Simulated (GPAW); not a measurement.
# B/Au(110) in an electric field, part 2 of 2

Aim: the dipole that a field along the normal induces in B/Au(110).

GPAW 26.7.0; GPAW, PAW setups; slab in vacuum, relaxation (the session's first sound run).

So far, upper work function (eV): step 2 (relaxation) 5.32; step 3 (the slab's potential) 5.32.

**5. In a field**

run.py reads:

```python
import json
import numpy as np
from ase import Atoms
from gpaw import GPAW, PW
from gpaw.external import ConstantElectricField

slab = Atoms(
    ['Au', 'Au', 'Au', 'Au', 'Au', 'B'],
    positions=[
        [0.00000, 0.00000, 7.00000],
        [2.04000, 1.44250, 8.44250],
        [0.00000, 0.00000, 10.02651],
        [2.04000, 1.44250, 11.55704],
        [0.00000, -0.00000, 13.87298],
        [2.04000, 1.44250, 13.67009]],
    cell=[[4.08, 0.0, 0.0], [0.0, 2.885, 0.0], [0.0, 0.0, 20.26999]],
    pbc=[True, True, False])

slab.calc = GPAW(mode=PW(500), xc='PBE', kpts={'size': (8, 11, 1), 'gamma': True},
                 occupations={'name': 'fermi-dirac', 'width': 0.1}, nbands='200%',
                 convergence={'density': 1e-05}, maxiter=200,
                 poissonsolver={'dipolelayer': 'xy'},
                 external=ConstantElectricField(-0.1, [0, 0, 1]),
                 symmetry={'tolerance': 1e-3}, txt='slab.txt')
result = {}
energy = slab.get_potential_energy()
fermi = slab.calc.get_fermi_level()
v = slab.calc.get_electrostatic_potential().mean((0, 1)) - fermi
n = slab.calc.get_pseudo_density().mean((0, 1))
L = slab.cell[2, 2]
z = np.arange(len(v)) * L / len(v)
low, high = slab.positions[:, 2].min(), slab.positions[:, 2].max()
below, above = np.interp([low - 4.8, high + 4.8], z, v)
slopes = [np.interp(x, z, np.gradient(v, z)) for x in (low - 4.8, high + 4.8)]
eps = np.array([[slab.calc.get_eigenvalues(k, s) for k in range(len(slab.calc.get_ibz_k_points()))]
                for s in range(slab.calc.get_number_of_spins())]) - fermi
top, bottom = eps[eps < 0].max(), eps[eps > 0].min()
dipole = slab.get_dipole_moment()[2]
print(f'energy {energy:.4f} eV, Fermi level {fermi:.4f} eV, dipole {dipole:.5f} e A')
print(f'potential 4.8 A off the faces, from the Fermi level: lower {below:.4f} eV, upper {above:.4f} eV')
print(f'slope of the potential there: lower {slopes[0]:.5f}, upper {slopes[1]:.5f} eV/A')
print(f'nearest levels on the mesh: {top:.4f} and {bottom:.4f} eV')
print('magnetic moment', round(slab.get_magnetic_moment(), 3))
result.update(energy=energy, fermi=fermi, dipole=dipole, below=below, above=above, slopes=slopes, edges=[top, bottom],
              z=z.tolist(), v=v.tolist(), n=n.tolist(), positions=slab.positions.tolist(),
              forces=slab.get_forces(apply_constraint=False).tolist(), moments=slab.get_magnetic_moments().tolist())
json.dump(result, open('result.json', 'w'))
```

On the command line:

```console
$ OMP_NUM_THREADS=1 OPENBLAS_NUM_THREADS=1 python run.py
```

What it wrote:

```text
energy -19.3255 eV, Fermi level 0.6159 eV, dipole -0.07591 e A
potential 4.8 A off the faces, from the Fermi level: lower 4.6576 eV, upper 5.8243 eV
slope of the potential there: lower -0.00007, upper 0.00020 eV/A
nearest levels on the mesh: -0.0053 and 0.0676 eV
magnetic moment 0.0
```

Run time: 8.9 min. Hardware: 1 thread of Arm Neoverse V1, shared host; peak memory 0.56 GiB.

Numbers from this step:

```yaml
dipole_along_the_normal: -0.07591 e·Å
levels_nearest_the_fermi_level_on_the_mesh: -0.005269, 0.06761 eV from the Fermi level
potential_below_the_slab_the_applied_field_s_own_ramp_left_out: 4.658 eV from the Fermi level
potential_above_the_slab_the_applied_field_s_own_ramp_left_out: 5.824 eV from the Fermi level
```

The electrostatic potential energy of an electron (without an applied field's), less the Fermi level, planar mean oscillates, so the rows of the table below give means over windows of 1.54 Å about each position, cut where the curve ends. Its maxima inside the range that stand out by 2 % of the span (Å: eV): 7.7: -6.06, 9.3: -4.26, 10.8: -5.00, 12.6: 1.45. Its minima: 7.0: -13.0, 8.4: -13.3, 10.0: -13.3, 11.6: -12.8, 13.8: -20.7.

The electrostatic potential energy of an electron (without an applied field's), less the Fermi level, planar mean by z; means over each step:

| z (Å) | electrostatic potential energy of an electron (without an applied field's), less the Fermi level, planar mean (eV) |
| --- | --- |
| 0.77 | 4.73 |
| 2.31 | 4.66 |
| 3.85 | 4.65 |
| 5.39 | 3.78 |
| 6.93 | -7.95 |
| 8.47 | -9.09 |
| 10.01 | -8.88 |
| 11.55 | -8.08 |
| 13.09 | -6.62 |
| 14.63 | -3.50 |
| 16.17 | 5.68 |
| 17.71 | 5.82 |
| 19.25 | 5.81 |

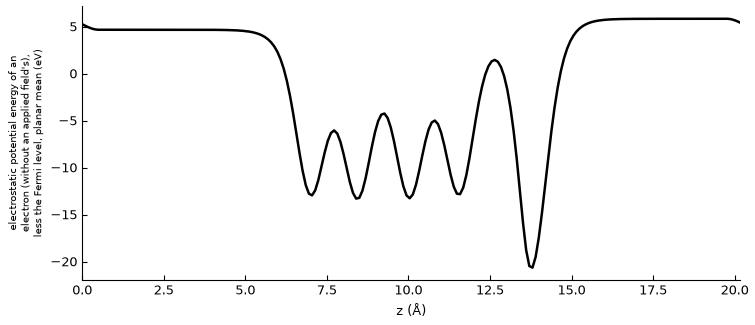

Electrostatic potential energy of an electron (without an applied field's), less the Fermi level, planar mean, plotted against z.

Force by atom:

| atom | x (eV/Å) | y (eV/Å) | z (eV/Å) | size |
| --- | --- | --- | --- | --- |
| Au1 | 0.000 | 0.000 | 0.101 | 0.101 |
| Au2 | 0.000 | 0.000 | -0.109 | 0.109 |
| Au3 | 0.000 | 0.000 | 0.001 | 0.001 |
| Au4 | 0.000 | 0.000 | 0.021 | 0.021 |
| Au5 | 0.000 | 0.000 | -0.011 | 0.011 |
| B6 | 0.000 | 0.000 | -0.002 | 0.002 |

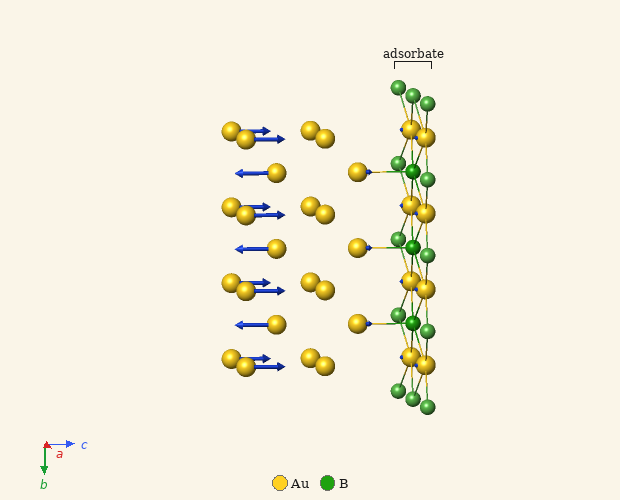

Force as arrows, the longest 0.109 eV/Å. 1×3×1 cells are drawn. Some periodic images of atoms are drawn too.

The dipole is now -0.0759 e Å, against -0.015 in the run without a field.

**6. In a field**

Edit run.py of step 5 so:

```diff
@@ -22,3 +22,3 @@
                  poissonsolver={'dipolelayer': 'xy'},
-                 external=ConstantElectricField(-0.1, [0, 0, 1]),
+                 external=ConstantElectricField(-0.05, [0, 0, 1]),
                  symmetry={'tolerance': 1e-3}, txt='slab.txt')
```

What it wrote:

```text
energy -19.3225 eV, Fermi level 0.6237 eV, dipole -0.04522 e A
potential 4.8 A off the faces, from the Fermi level: lower 4.8788 eV, upper 5.5738 eV
slope of the potential there: lower -0.00009, upper 0.00018 eV/A
nearest levels on the mesh: -0.0058 and 0.0666 eV
magnetic moment 0.0
```

Wall time 8.9 min (1 thread); peak memory 0.56 GiB.

The electrostatic potential energy of an electron (without an applied field's), less the Fermi level, planar mean oscillates, so the rows of the table below give means over windows of 1.54 Å about each position, cut where the curve ends. Its maxima inside the range that stand out by 2 % of the span (Å: eV): 7.7: -5.94, 9.3: -4.22, 10.8: -5.04, 12.6: 1.32. Its minima: 7.0: -12.8, 8.4: -13.2, 10.0: -13.3, 11.6: -12.9, 13.8: -20.8.

Electrostatic potential energy of an electron (without an applied field's), less the Fermi level, planar mean against z; means over each step:

```
z (Å)  electrostatic potential energy of an electron (without an applied field's), less the Fermi level, planar mean (eV)
 0.77                                                                                                                4.92
 2.31                                                                                                                4.88
 3.85                                                                                                                4.87
 5.39                                                                                                                3.99
 6.93                                                                                                               -7.79
 8.47                                                                                                               -9.00
10.01                                                                                                               -8.87
11.55                                                                                                               -8.15
13.09                                                                                                               -6.76
14.63                                                                                                               -3.72
16.17                                                                                                                5.43
17.71                                                                                                                5.57
19.25                                                                                                                5.57
```

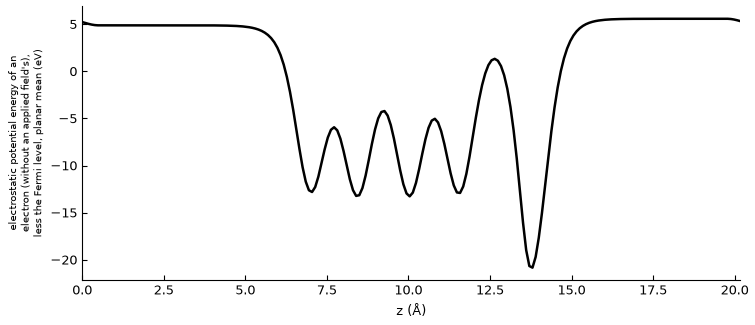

Electrostatic potential energy of an electron (without an applied field's), less the Fermi level, planar mean against z.

**7. Field on**

Edit run.py of step 6 so:

```diff
@@ -22,3 +22,3 @@
                  poissonsolver={'dipolelayer': 'xy'},
-                 external=ConstantElectricField(-0.05, [0, 0, 1]),
+                 external=ConstantElectricField(0.05, [0, 0, 1]),
                  symmetry={'tolerance': 1e-3}, txt='slab.txt')
```

What it wrote:

```text
energy -19.3211 eV, Fermi level 0.6388 eV, dipole 0.01626 e A
potential 4.8 A off the faces, from the Fermi level: lower 5.3233 eV, upper 5.0732 eV
slope of the potential there: lower -0.00013, upper 0.00015 eV/A
nearest levels on the mesh: -0.0069 and 0.0647 eV
magnetic moment 0.0
```

It took 8.2 min on 1 thread; peak memory 0.56 GiB.

The electrostatic potential energy of an electron (without an applied field's), less the Fermi level, planar mean oscillates, so the rows of the table below give means over windows of 1.54 Å about each position, cut where the curve ends. Its maxima inside the range that stand out by 2 % of the span (Å: eV): 7.7: -5.70, 9.3: -4.13, 10.8: -5.11, 12.6: 1.07. Its minima: 7.0: -12.5, 8.4: -13.1, 10.0: -13.3, 11.6: -13.1, 13.8: -21.2.

Electrostatic potential energy of an electron (without an applied field's), less the Fermi level, planar mean against z; means over each step:

```csv
z (Å),"electrostatic potential energy of an electron (without an applied field's), less the Fermi level, planar mean (eV)"
0.77,5.31
2.31,5.32
3.85,5.31
5.39,4.41
6.93,-7.48
8.47,-8.84
10.01,-8.86
11.55,-8.29
13.09,-7.06
14.63,-4.15
16.17,4.93
17.71,5.07
19.25,5.08
```

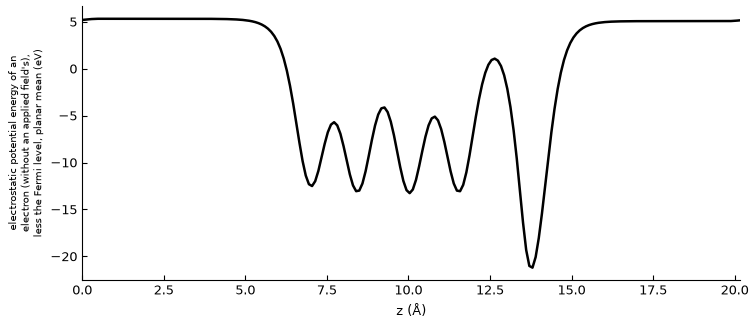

Electrostatic potential energy of an electron (without an applied field's), less the Fermi level, planar mean against z.

**8. Field on**

Edit run.py of step 7 so:

```diff
@@ -22,3 +22,3 @@
                  poissonsolver={'dipolelayer': 'xy'},
-                 external=ConstantElectricField(0.05, [0, 0, 1]),
+                 external=ConstantElectricField(0.1, [0, 0, 1]),
                  symmetry={'tolerance': 1e-3}, txt='slab.txt')
```

What it wrote:

```text
energy -19.3228 eV, Fermi level 0.6460 eV, dipole 0.04705 e A
potential 4.8 A off the faces, from the Fermi level: lower 5.5465 eV, upper 4.8230 eV
slope of the potential there: lower -0.00016, upper 0.00014 eV/A
nearest levels on the mesh: -0.0073 and 0.0637 eV
magnetic moment 0.0
```

Wall time 7.5 min (1 thread); peak memory 0.56 GiB.

The electrostatic potential energy of an electron (without an applied field's), less the Fermi level, planar mean oscillates, so the rows of the table below give means over windows of 1.54 Å about each position, cut where the curve ends. Its maxima inside the range that stand out by 2 % of the span (Å: eV): 7.7: -5.58, 9.3: -4.09, 10.8: -5.14, 12.6: 0.950. Its minima: 7.0: -12.3, 8.4: -13.0, 10.0: -13.3, 11.6: -13.1, 13.8: -21.4.

Table of electrostatic potential energy of an electron (without an applied field's), less the Fermi level, planar mean by z; means over each step:

| z (Å) | electrostatic potential energy of an electron (without an applied field's), less the Fermi level, planar mean (eV) |
| --- | --- |
| 0.77 | 5.50 |
| 2.31 | 5.55 |
| 3.85 | 5.53 |
| 5.39 | 4.62 |
| 6.93 | -7.32 |
| 8.47 | -8.76 |
| 10.01 | -8.85 |
| 11.55 | -8.36 |
| 13.09 | -7.20 |
| 14.63 | -4.37 |
| 16.17 | 4.69 |
| 17.71 | 4.82 |
| 19.25 | 4.83 |

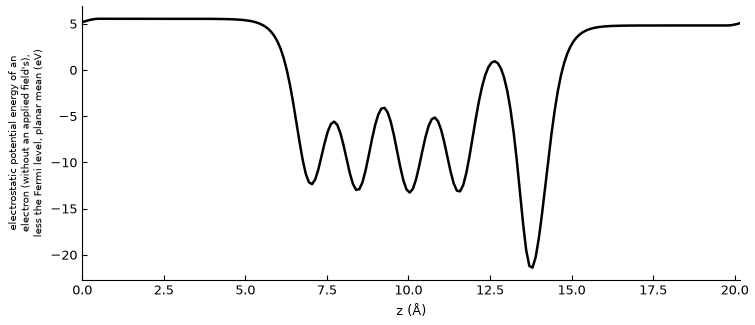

Electrostatic potential energy of an electron (without an applied field's), less the Fermi level, planar mean against z.

The dipole is now 0.0470 e Å, against -0.015 in the run without a field.

**9. Field on**

Edit run.py of step 8 so:

```diff
@@ -22,3 +22,3 @@
                  poissonsolver={'dipolelayer': 'xy'},
-                 external=ConstantElectricField(0.1, [0, 0, 1]),
+                 external=ConstantElectricField(0.2, [0, 0, 1]),
                  symmetry={'tolerance': 1e-3}, txt='slab.txt')
```

What it wrote:

```text
energy -19.3307 eV, Fermi level 0.6599 eV, dipole 0.10850 e A
potential 4.8 A off the faces, from the Fermi level: lower 5.9933 eV, upper 4.3251 eV
slope of the potential there: lower -0.00022, upper 0.00012 eV/A
nearest levels on the mesh: -0.0084 and 0.0617 eV
magnetic moment 0.0
```

The job ended after 8 min (1 thread; peak memory 0.56 GiB).

The dipole is now 0.109 e Å, against -0.015 in the run without a field.

**10. Field on**

Edit run.py of step 9 so:

```diff
@@ -22,3 +22,3 @@
                  poissonsolver={'dipolelayer': 'xy'},
-                 external=ConstantElectricField(0.2, [0, 0, 1]),
+                 external=ConstantElectricField(0.3, [0, 0, 1]),
                  symmetry={'tolerance': 1e-3}, txt='slab.txt')
```

What it wrote:

```text
energy -19.3447 eV, Fermi level 0.6729 eV, dipole 0.17006 e A
potential 4.8 A off the faces, from the Fermi level: lower 6.4425 eV, upper 3.8281 eV
slope of the potential there: lower -0.00032, upper 0.00010 eV/A
nearest levels on the mesh: -0.0095 and 0.0597 eV
magnetic moment 0.0
```

Elapsed: 10 min, on 1 thread; peak memory 0.56 GiB.

The electrostatic potential energy of an electron (without an applied field's), less the Fermi level, planar mean oscillates, so the rows of the table below give means over windows of 1.69 Å about each position, cut where the curve ends. Its maxima inside the range that stand out by 2 % of the span (Å: eV): 1.7: 6.44, 7.7: -5.11, 9.3: -3.91, 10.8: -5.28, 12.6: 0.453. Its minima: 7.0: -11.7, 8.4: -12.6, 10.0: -13.2, 11.6: -13.4, 13.8: -22.1.

The electrostatic potential energy of an electron (without an applied field's), less the Fermi level, planar mean by z; means over each step:

```csv
z (Å),"electrostatic potential energy of an electron (without an applied field's), less the Fermi level, planar mean (eV)"
0.84,6.30
2.54,6.44
4.23,6.39
5.92,2.27
7.61,-8.96
9.30,-8.57
10.99,-9.49
12.68,-4.55
14.37,-9.30
16.05,3.62
17.75,3.83
19.44,3.92
```

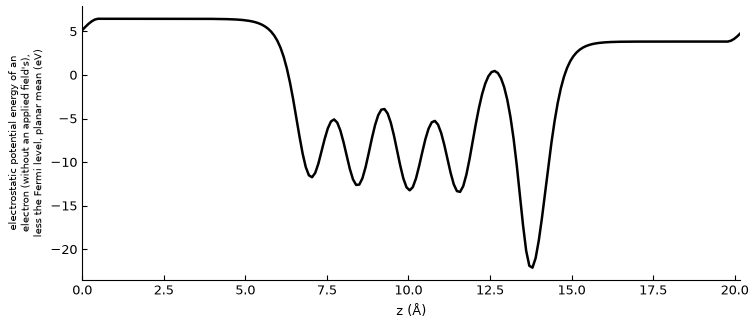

Electrostatic potential energy of an electron (without an applied field's), less the Fermi level, planar mean against z.

The dipole is now 0.170 e Å, against -0.015 in the run without a field.

**11. The series**

The members are put on one axis.

This step: induced dipole against applied field (GPAW 26.7.0).

Table of dipole along the normal by field:

```
field (V/Å)  dipole along the normal (e·Å)
     -0.200                         -0.137
     -0.100                        -0.0759
     -0.050                        -0.0452
      0.000                        -0.0147
      0.050                         0.0163
      0.100                         0.0470
      0.200                          0.109
      0.300                          0.170
```

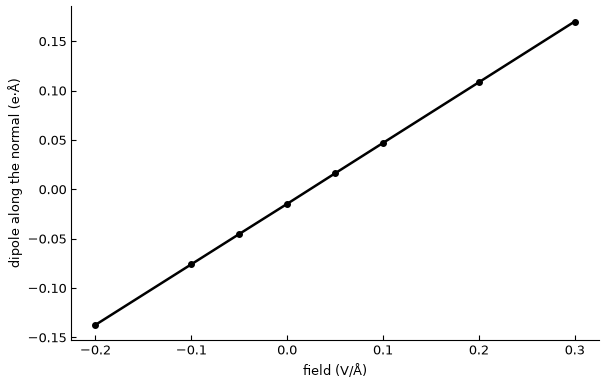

Dipole along the normal against field.

**12. A changed run**

One more run, with changed settings.

This step: GPAW, PAW setups; slab in vacuum (GPAW 26.7.0).

Edit run.py of step 10 so:

```diff
@@ -4,3 +4,2 @@
 from gpaw import GPAW, PW
-from gpaw.external import ConstantElectricField
 
@@ -20,5 +19,4 @@
                  occupations={'name': 'fermi-dirac', 'width': 0.1}, nbands='200%',
-                 convergence={'density': 1e-05}, maxiter=200,
+                 convergence={'density': 1e-05}, maxiter=3,
                  poissonsolver={'dipolelayer': 'xy'},
-                 external=ConstantElectricField(0.3, [0, 0, 1]),
                  symmetry={'tolerance': 1e-3}, txt='slab.txt')
```

What it wrote:

```text
gpaw.KohnShamConvergenceError
```

Run time: 65 s. Hardware: 1 thread; peak memory 0.41 GiB.

The run stopped without converging, so none of its numbers is a property of the system.

The fault put into the input: too few SCF iterations (maxiter = 3).

**13. Summary of results**

| Item | Value |
| --- | --- |
| work function, upper and lower face | 5.323 and 5.101 eV |
| dipole along the normal | -0.0147 e Å |
| induced dipole per field | 0.615 e Å per V/Å |
| out-of-plane polarisability per area, α/(ε0 A) | 9.45 Å |

The field induces 0.615 e Å per V/Å, a polarisable thickness α/(ε0 A) of 9.45 Å beside 6.87 Å between the outermost nuclei. A perfect conductor would give the distance between its two image planes; a dielectric of thickness t gives t(1 - 1/ε). The two faces differ by 0.22 eV, the step that the slab's dipole makes (e p/(ε0 A) gives 0.23 eV), so the dipole layer is needed. The induced dipole is linear in the field over this range. The cell of 11.8 Å² holds one B, started on one chosen site; other sites and coverages weren't tried. The in-plane lattice was kept as typed, which isn't the functional's own and leaves some strain; spin-orbit coupling and temperature are left out.

[Logs are printed without paths, hosts, clocks, repeated set-up lines and the standing remarks that a program may print on its own settings, such as how far it seeks lower states.]

[Hosts, paths, dates, database ids (printed as entryN), source tags and the programs' standing remarks are cut or masked in the printed files.]
